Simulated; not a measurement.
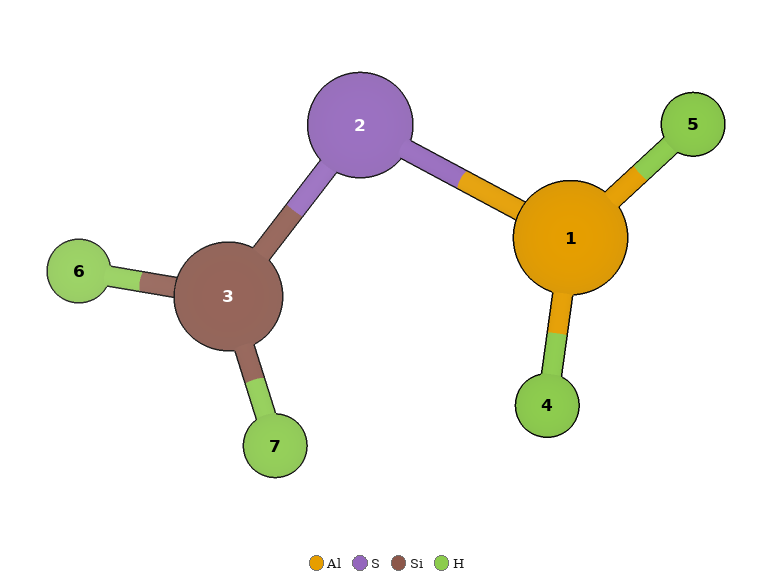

Atoms carry their numbers in the input. Charge +1, singlet. Computed geometry: PBE0-D4/def2-TZVP optimisation. No frequency run is at hand to confirm it as a minimum.

What are the angles S2–Al1–H4, S2–Al1–H5, H4–Al1–H5, Al1–S2–Si3, S2–Si3–H6, S2–Si3–H7, H6–Si3–H7?

```tsv
angle	degrees
S2–Al1–H4	110.5
S2–Al1–H5	110.7
H4–Al1–H5	138.8
Al1–S2–Si3	100.7
S2–Si3–H6	118.3
S2–Si3–H7	122.6
H6–Si3–H7	119.1
```

A run of the PBE0-D4/def2-TZVP relaxation behind this (7 atoms in its input) took 80 s on 2 threads of Intel Xeon Platinum 8259CL. The host was shared, and the program was a development build.
